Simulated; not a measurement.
# ThN: geometry relaxation (part 1 of 2)

System: ThN (4 atoms in the cell).
Method: DFT PBE, scalar-relativistic, plane waves, PAW, no spin polarisation.

The structure was built on a prototype by a generator; it need not be a known phase. It belongs to a series of runs on one base structure; here: volume 23.175 Å³/atom. Figures and captions count atoms from 1; the log counts them from 0 in places.

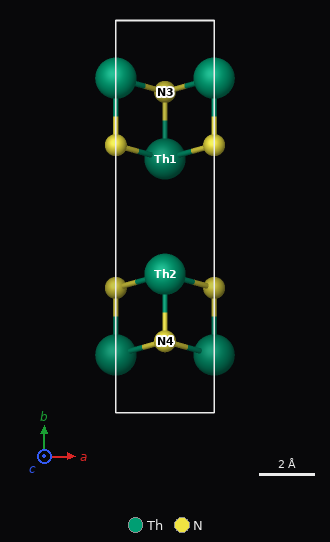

Figure 1. The structure as given in the input (ball-and-stick view of the cell 2 times as large as that of the calculation, set on its symmetry axes, along the c axis; atoms are numbered from 1 in the order of the input). Near neighbours in the crystal (not all of them lie inside the picture): Th has 5 N at 2.45 to 2.59 Å; N has 5 Th at 2.45 to 2.59 Å.

Input file
```yaml
crystal:
  lattice:
    - [1.7964819954, -7.1708595843, 0.0]
    - [1.7964819954, 7.1708595843, 0.0]
    - [0.0, 0.0, 3.5979630287]
  atoms:
    - { symbol: Th, position: [0.852871771, 0.147128229, 0.25] }
    - { symbol: Th, position: [0.147128229, 0.852871771, 0.75] }
    - { symbol: "N", position: [0.6820507955, 0.3179492045, 0.25] }
    - { symbol: "N", position: [0.3179492045, 0.6820507955, 0.75] }
basis:
  ecutwfc: 420
  ecutrho_ratio: 4
kpoints:
  mp_grid: { grid: [6, 6, 6] }
hamiltonian:
  xc: pbe
scf:
  occupations: { method: gaussian, width: 0.05 }
output:
  forces: true
  stress: true
  eigenvalues: true
relax:
  f_tol: 0.04
  max_steps: 40
  cell: { stress_tol: 0.4, fix: [volume] }
```

Run as:
```bash
dft run input.yaml --threads 2 --pin off --max-ram 3072MiB --backend cpu --events-out ev --progress --plain --runs-dir out
```

What the program printed
```
basis.fft_grid_basis auto: the FFT boxes are laid along the combinations [[1, 1, 0], [0, 1, 0], [0, 0, 1]] of the cell's own vectors, 3.593, 7.392 and 3.598 Å long. The dense box has 25×50×25 points. Along the cell's own vectors, as sized, it would have 50×50×25, 2.00 times as many. Of the 8 symmetry operations that the crystal satisfies within crystal.symmetry.tolerance (time reversal apart; of a slab, those that keep its plane) the dense box along the cell's own vectors carries 8, and the one as laid loses 4 of those. basis.fft_grid_basis: typed keeps the cell's own vectors: state it where this run's energies or levels are differenced outside the engine with another run's, or held beside a run that keeps those vectors.
Engine: dft, aarch64-unknown-linux-gnu
Pseudopotentials: kind: paw
Pseudopotential: Th, paw, valence charge 12, recommended cutoff 420 eV (normal), Th.paw
Pseudopotential: N, paw, valence charge 5, recommended cutoff 420 eV (normal), N.paw
Functional definition: PBE
  parameter kappa = 0.804
  parameter beta = 0.06672455060314922
  exchange = pbe_x(kappa = kappa, mu = beta*pi^2/3)
  correlation = pbe_c(beta = beta)
Crystal: 4 atoms, lattice volume = 92.700 Å³
Basis set: ecut = 420 eV, 1797 PW (Γ), FFT grids on a1+a2, a2, a3, exchange–correlation on 50×100×50 points (8 copies of the dense FFT grid, shifted against one another)
Bands: 21, of which v1, the nominal top of the filled ones, is band 17 counted from 1 (16 counted from 0)
Symmetry: 8 space group operations
Space group: Cmcm (ITA 63), of the structure as read, at distance tolerance 4.5e-5 Å
k-points: 52 of 216
Non-local potential: Th, projectors of the file, l = 0: 3, l = 1: 2, l = 2: 2, l = 3: 3
Non-local potential: N, projectors of the file, l = 0: 2, l = 1: 2, l = 2: 1
PAW form: soft (Blöchl's): semilocal exchange-correlation on the pseudo side does not see the compensation charge
PAW one-centre angular grid: Th, 590 points (default); XC on 64 Gauss nodes
PAW one-centre angular grid: N, 110 points (default); XC on 64 Gauss nodes
Initial density: superposition of atomic densities (neutral atoms: chi_scale 0, normalization atom), corrected by the library's trained network
Initial wavefunctions: pseudopotential atomic-orbital guess
Functional: x = pbe(κ = 0.804, μ = 0.2195149727645171), c = pbe(β = 0.06672455060314922)
SCF iter   1: F=—  HF=-27240.195119 eV  |F-HF|=—  |Δ(HF+E_count)|=         —  Δρ=5.92e-3  dr2=2.94e-2  ethr=1.77e-3  ⟨swp⟩=5.9  Hψ=5165  notcnv=0
preconditioner: auto → Kerker (q_TF=auto, 2.308 Å⁻¹)  [metal: Δε(μ)=0.017 eV  Ē_g=11.301 eV  σ=0.050 eV  W_gap=0.19  n_scr=18 (ndim 8)  ℏωp=21.1 eV  f_vac=0.000  D(μ)=1.84/eV (n_scr^D=10)]
SCF iter   2: F=—  HF=-27240.193526 eV  |F-HF|=—  |Δ(HF+E_count)|=   1.59e-3  Δρ=3.40e-3  dr2=1.09e-2  ethr=8.64e-5  ⟨swp⟩=2.2  Hψ=1977  notcnv=0  defer=8
SCF iter   3: F=—  HF=-27240.193986 eV  |F-HF|=—  |Δ(HF+E_count)|=   4.60e-4  Δρ=1.71e-3  dr2=4.04e-3  ethr=3.20e-5  ⟨swp⟩=2.5  Hψ=1670  notcnv=0  defer=8
SCF iter   4: F=—  HF=-27240.193499 eV  |F-HF|=—  |Δ(HF+E_count)|=   4.87e-4  Δρ=4.18e-4  dr2=6.72e-4  ethr=1.19e-5  ⟨swp⟩=2.0  Hψ=1428  notcnv=0  defer=8
SCF iter   5: F=—  HF=-27240.193414 eV  |F-HF|=—  |Δ(HF+E_count)|=   8.52e-5  Δρ=1.37e-4  dr2=5.78e-5  ethr=1.98e-6  ⟨swp⟩=2.6  Hψ=1794  notcnv=0  defer=8
SCF iter   6: F=—  HF=-27240.193428 eV  |F-HF|=—  |Δ(HF+E_count)|=   1.36e-5  Δρ=3.24e-5  dr2=4.49e-6  ethr=1.70e-7  ⟨swp⟩=2.1  Hψ=1448  notcnv=0  defer=9
SCF iter   7: F=—  HF=-27240.193427 eV  |F-HF|=—  |Δ(HF+E_count)|=   5.99e-7  Δρ=1.24e-5  dr2=2.95e-7  ethr=1.32e-8  ⟨swp⟩=2.3  Hψ=1577  notcnv=0  defer=10
SCF iter   8: F=-27240.193427 eV  HF=-27240.193427 eV  |F-HF|=1.10e-9  |Δ(HF+E_count)|=   5.92e-8  Δρ=3.73e-6  dr2=2.59e-8  ethr=2.94e-10  ⟨swp⟩=9.9  Hψ=5616  notcnv=0
SCF 1 converged in 8 iterations: F = -27240.193427 eV  dr2 = 2.59e-8
  greatest PAW one-centre occupation: 0.979 electrons in one spin orbital (limit 2), on the Th atom at site 1 (counted from 0), in its partial waves of l = 0
relax step   1: F+E_penalty+E_count = -27240.19342697 eV  Δ(F+E_penalty+E_count) = +0.000e0 eV  max|allowed force component| = 1.592e0 eV/Å  Δτ_max = 0.0000 Å  P = -11.025 GPa  Ω = 92.700 Å³  fix = [volume]  reactions: volume -11.025 GPa  (8 SCF iters, dr2 threshold 1.00e-7 eV, accepted)
Basis set: ecut = 420 eV, 1815 PW (Γ), FFT grids on a1+a2, a2, a3, exchange–correlation on 50×100×50 points (8 copies of the dense FFT grid, shifted against one another)
Initial density: handed on by an earlier stage of this run
Initial wavefunctions: those handed on with the density
SCF iter   1: F=—  HF=-27240.497982 eV  |F-HF|=—  |Δ(HF+E_count)|=         —  Δρ=2.45e-2  dr2=2.38e0  ethr=3.10e-3  ⟨swp⟩=13.2  Hψ=7569  notcnv=0
preconditioner: auto → Kerker (q_TF=auto, 2.308 Å⁻¹)  [metal: Δε(μ)=0.002 eV  Ē_g=11.743 eV  σ=0.050 eV  W_gap=0.02  n_scr=18 (ndim 8)  ℏωp=21.1 eV  f_vac=0.000  D(μ)=10.78/eV (n_scr^D=152)]
SCF iter   2: F=—  HF=-27240.248530 eV  |F-HF|=—  |Δ(HF+E_count)|=   2.49e-1  Δρ=1.10e-2  dr2=6.12e-1  ethr=3.10e-3  ⟨swp⟩=2.7  Hψ=1946  notcnv=0  defer=7
SCF iter   3: F=—  HF=-27240.163343 eV  |F-HF|=—  |Δ(HF+E_count)|=   8.52e-2  Δρ=5.35e-3  dr2=5.93e-2  ethr=1.80e-3  ⟨swp⟩=3.3  Hψ=1902  notcnv=0  defer=6
SCF iter   4: F=—  HF=-27240.154134 eV  |F-HF|=—  |Δ(HF+E_count)|=   9.21e-3  Δρ=1.73e-3  dr2=3.33e-3  ethr=1.74e-4  ⟨swp⟩=2.6  Hψ=1889  notcnv=0  defer=6
SCF iter   5: F=—  HF=-27240.153510 eV  |F-HF|=—  |Δ(HF+E_count)|=   6.24e-4  Δρ=4.70e-4  dr2=2.70e-4  ethr=9.81e-6  ⟨swp⟩=2.2  Hψ=1689  notcnv=0  defer=6
SCF iter   6: F=—  HF=-27240.153561 eV  |F-HF|=—  |Δ(HF+E_count)|=   5.09e-5  Δρ=1.56e-4  dr2=4.98e-5  ethr=7.93e-7  ⟨swp⟩=2.6  Hψ=1883  notcnv=0  defer=6
SCF iter   7: F=—  HF=-27240.153566 eV  |F-HF|=—  |Δ(HF+E_count)|=   4.89e-6  Δρ=6.95e-5  dr2=1.28e-5  ethr=1.46e-7  ⟨swp⟩=2.6  Hψ=1725  notcnv=0  defer=6
SCF iter   8: F=—  HF=-27240.153565 eV  |F-HF|=—  |Δ(HF+E_count)|=   5.72e-7  Δρ=1.90e-5  dr2=4.83e-7  ethr=3.76e-8  ⟨swp⟩=2.4  Hψ=1744  notcnv=0  defer=6
SCF iter   9: F=-27240.153566 eV  HF=-27240.153566 eV  |F-HF|=8.76e-9  |Δ(HF+E_count)|=   1.43e-7  Δρ=6.47e-6  dr2=5.98e-8  ethr=1.18e-9  ⟨swp⟩=8.2  Hψ=5490  notcnv=0
SCF 2 converged in 9 iterations: F = -27240.153566 eV  dr2 = 5.98e-8
relax step   2: F+E_penalty+E_count = -27240.15356557 eV  Δ(F+E_penalty+E_count) = +3.986e-2 eV  max|allowed force component| = 1.766e0 eV/Å  Δτ_max = 0.1949 Å  P = -0.477 GPa  Ω = 92.700 Å³  energy of the carried Pulay correction = +3.764e-17 eV  fix = [volume]  (9 SCF iters, dr2 threshold 4.00e-7 eV, rejected (line search))
Basis set: ecut = 420 eV, 1803 PW (Γ), FFT grids on a1+a2, a2, a3, exchange–correlation on 50×100×50 points (8 copies of the dense FFT grid, shifted against one another)
iter 1 solved again at ethr=1.53e-3 eV; its pass at ethr=3.10e-3 eV (dr2=5.22e-1 eV) is discarded
SCF iter   1: F=—  HF=-27240.518273 eV  |F-HF|=—  |Δ(HF+E_count)|=         —  Δρ=1.42e-2  dr2=5.23e-1  ethr=1.53e-3  ⟨swp⟩=1.0  Hψ=8760  notcnv=0
preconditioner: auto → Kerker (q_TF=auto, 2.308 Å⁻¹)  [metal: Δε(μ)=0.025 eV  Ē_g=11.336 eV  σ=0.050 eV  W_gap=0.27  n_scr=18 (ndim 8)  ℏωp=21.1 eV  f_vac=0.000  D(μ)=2.37/eV (n_scr^D=14)]
SCF iter   2: F=—  HF=-27240.453197 eV  |F-HF|=—  |Δ(HF+E_count)|=   6.51e-2  Δρ=6.71e-3  dr2=1.82e-1  ethr=1.53e-3  ⟨swp⟩=2.1  Hψ=1295  notcnv=0
SCF iter   3: F=—  HF=-27240.423042 eV  |F-HF|=—  |Δ(HF+E_count)|=   3.02e-2  Δρ=4.47e-3  dr2=6.60e-2  ethr=5.35e-4  ⟨swp⟩=2.5  Hψ=1841  notcnv=0
SCF iter   4: F=—  HF=-27240.412114 eV  |F-HF|=—  |Δ(HF+E_count)|=   1.09e-2  Δρ=1.70e-3  dr2=9.85e-3  ethr=1.94e-4  ⟨swp⟩=2.1  Hψ=1675  notcnv=0
SCF iter   5: F=—  HF=-27240.409288 eV  |F-HF|=—  |Δ(HF+E_count)|=   2.83e-3  Δρ=4.98e-4  dr2=5.25e-4  ethr=2.90e-5  ⟨swp⟩=2.2  Hψ=1642  notcnv=0
SCF iter   6: F=—  HF=-27240.409209 eV  |F-HF|=—  |Δ(HF+E_count)|=   7.95e-5  Δρ=1.63e-4  dr2=6.57e-5  ethr=1.54e-6  ⟨swp⟩=2.7  Hψ=1970  notcnv=0
SCF iter   7: F=—  HF=-27240.409219 eV  |F-HF|=—  |Δ(HF+E_count)|=   1.00e-5  Δρ=4.67e-5  dr2=3.11e-6  ethr=1.93e-7  ⟨swp⟩=2.3  Hψ=1545  notcnv=0
SCF iter   8: F=—  HF=-27240.409218 eV  |F-HF|=—  |Δ(HF+E_count)|=   8.57e-7  Δρ=1.09e-5  dr2=1.30e-7  ethr=9.16e-9  ⟨swp⟩=2.7  Hψ=1838  notcnv=0
SCF iter   9: F=—  HF=-27240.409218 eV  |F-HF|=—  |Δ(HF+E_count)|=   1.26e-7  Δρ=2.83e-6  dr2=1.16e-8  ethr=3.82e-10  ⟨swp⟩=2.3  Hψ=1733  notcnv=0
SCF iter  10: F=-27240.409218 eV  HF=-27240.409218 eV  |F-HF|=1.78e-10  |Δ(HF+E_count)|=   4.05e-9  Δρ=7.82e-7  dr2=1.02e-9  ethr=7.53e-12  ⟨swp⟩=8.6  Hψ=5969  notcnv=0
SCF 3 converged in 10 iterations: F = -27240.409218 eV  dr2 = 1.02e-9
relax step   3: F+E_penalty+E_count = -27240.40921794 eV  Δ(F+E_penalty+E_count) = -2.158e-1 eV  max|allowed force component| = 2.715e-1 eV/Å  Δτ_max = 0.0928 Å  P = -6.015 GPa  Ω = 92.700 Å³  energy of the carried Pulay correction = +3.764e-17 eV  fix = [volume]  reactions: volume -6.015 GPa  (10 SCF iters, accepted)
Basis set: ecut = 420 eV, 1811 PW (Γ), FFT grids on a1+a2, a2, a3, exchange–correlation on 50×100×50 points (8 copies of the dense FFT grid, shifted against one another)
iter 1 solved again at ethr=3.10e-5 eV; its pass at ethr=3.10e-3 eV (dr2=1.06e-2 eV) is discarded
SCF iter   1: F=—  HF=-27240.450885 eV  |F-HF|=—  |Δ(HF+E_count)|=         —  Δρ=4.09e-3  dr2=1.09e-2  ethr=3.10e-5  ⟨swp⟩=2.2  Hψ=8887  notcnv=0
preconditioner: auto → Kerker (q_TF=auto, 2.308 Å⁻¹)  [metal: Δε(μ)=0.033 eV  Ē_g=11.572 eV  σ=0.050 eV  W_gap=0.36  n_scr=18 (ndim 8)  ℏωp=21.1 eV  f_vac=0.000  D(μ)=3.96/eV (n_scr^D=36)]
SCF iter   2: F=—  HF=-27240.450019 eV  |F-HF|=—  |Δ(HF+E_count)|=   8.66e-4  Δρ=1.98e-3  dr2=2.56e-3  ethr=3.10e-5  ⟨swp⟩=2.0  Hψ=1433  notcnv=0
SCF iter   3: F=—  HF=-27240.450270 eV  |F-HF|=—  |Δ(HF+E_count)|=   2.51e-4  Δρ=9.46e-4  dr2=8.88e-4  ethr=7.53e-6  ⟨swp⟩=2.6  Hψ=1704  notcnv=0
SCF iter   4: F=—  HF=-27240.450395 eV  |F-HF|=—  |Δ(HF+E_count)|=   1.26e-4  Δρ=2.46e-4  dr2=1.43e-4  ethr=2.61e-6  ⟨swp⟩=2.4  Hψ=1607  notcnv=0
SCF iter   5: F=—  HF=-27240.450436 eV  |F-HF|=—  |Δ(HF+E_count)|=   4.07e-5  Δρ=7.32e-5  dr2=2.28e-5  ethr=4.22e-7  ⟨swp⟩=2.4  Hψ=1590  notcnv=0
SCF iter   6: F=—  HF=-27240.450435 eV  |F-HF|=—  |Δ(HF+E_count)|=   6.86e-7  Δρ=1.97e-5  dr2=8.99e-7  ethr=6.71e-8  ⟨swp⟩=2.1  Hψ=1411  notcnv=0
SCF iter   7: F=-27240.450435 eV  HF=-27240.450435 eV  |F-HF|=2.93e-8  |Δ(HF+E_count)|=   7.90e-8  Δρ=5.61e-6  dr2=7.71e-8  ethr=1.18e-9  ⟨swp⟩=7.6  Hψ=5757  notcnv=0
SCF 4 converged in 7 iterations: F = -27240.450435 eV  dr2 = 7.71e-8
relax step   4: F+E_penalty+E_count = -27240.45043516 eV  Δ(F+E_penalty+E_count) = -4.122e-2 eV  max|allowed force component| = 4.682e-2 eV/Å  Δτ_max = 0.0521 Å  P = -3.586 GPa  Ω = 92.700 Å³  energy of the carried Pulay correction = +3.237e-15 eV  fix = [volume]  reactions: volume -3.586 GPa  (7 SCF iters, dr2 threshold 4.00e-7 eV, accepted)
iter 1 solved again at ethr=7.49e-7 eV; its pass at ethr=3.10e-3 eV (dr2=2.55e-4 eV) is discarded
SCF iter   1: F=—  HF=-27240.450644 eV  |F-HF|=—  |Δ(HF+E_count)|=         —  Δρ=3.46e-4  dr2=2.42e-4  ethr=7.49e-7  ⟨swp⟩=2.2  Hψ=7615  notcnv=0
preconditioner: auto → Kerker (q_TF=auto, 2.308 Å⁻¹)  [metal: Δε(μ)=0.034 eV  Ē_g=11.569 eV  σ=0.050 eV  W_gap=0.36  n_scr=18 (ndim 8)  ℏωp=21.1 eV  f_vac=0.000  D(μ)=4.12/eV (n_scr^D=44)]
SCF iter   2: F=—  HF=-27240.450615 eV  |F-HF|=—  |Δ(HF+E_count)|=   2.94e-5  Δρ=1.59e-4  dr2=7.45e-5  ethr=7.11e-7  ⟨swp⟩=2.2  Hψ=1540  notcnv=0
SCF iter   3: F=—  HF=-27240.450635 eV  |F-HF|=—  |Δ(HF+E_count)|=   1.97e-5  Δρ=8.31e-5  dr2=2.10e-5  ethr=2.19e-7  ⟨swp⟩=2.5  Hψ=1714  notcnv=0
SCF iter   4: F=—  HF=-27240.450631 eV  |F-HF|=—  |Δ(HF+E_count)|=   3.48e-6  Δρ=2.60e-5  dr2=1.34e-6  ethr=6.19e-8  ⟨swp⟩=2.0  Hψ=1460  notcnv=0
SCF iter   5: F=-27240.450631 eV  HF=-27240.450631 eV  |F-HF|=2.41e-8  |Δ(HF+E_count)|=   2.60e-7  Δρ=6.65e-6  dr2=7.27e-8  ethr=4.03e-10  ⟨swp⟩=4.9  Hψ=5963  notcnv=0
SCF 5 converged in 5 iterations: F = -27240.450631 eV  dr2 = 7.27e-8
relax step   5: F+E_penalty+E_count = -27240.45063085 eV  Δ(F+E_penalty+E_count) = -1.957e-4 eV  max|allowed force component| = 6.591e-3 eV/Å  Δτ_max = 0.0030 Å  P = -3.379 GPa  Ω = 92.700 Å³  energy of the carried Pulay correction = +3.651e-15 eV  fix = [volume]  reactions: volume -3.379 GPa  (5 SCF iters, dr2 threshold 1.37e-7 eV, accepted)
Basis set: ecut = 420 eV, 1803 PW (Γ), FFT grids on a1+a2, a2, a3, exchange–correlation on 48×108×48 points (8 copies of the dense FFT grid, shifted against one another)
Initial wavefunctions: pseudopotential atomic-orbital guess (no wavefunctions were taken with the density)
iter 1 solved again at ethr=1.07e-7 eV; its pass at ethr=3.10e-3 eV (dr2=3.64e-5 eV) is discarded
```

Time and hardware: the PBE fixed-volume relaxation behind this (4 atoms in its input) took 27 s (wall time) on 2 threads of Arm Neoverse V1. The host was shared, and the program was a development build.
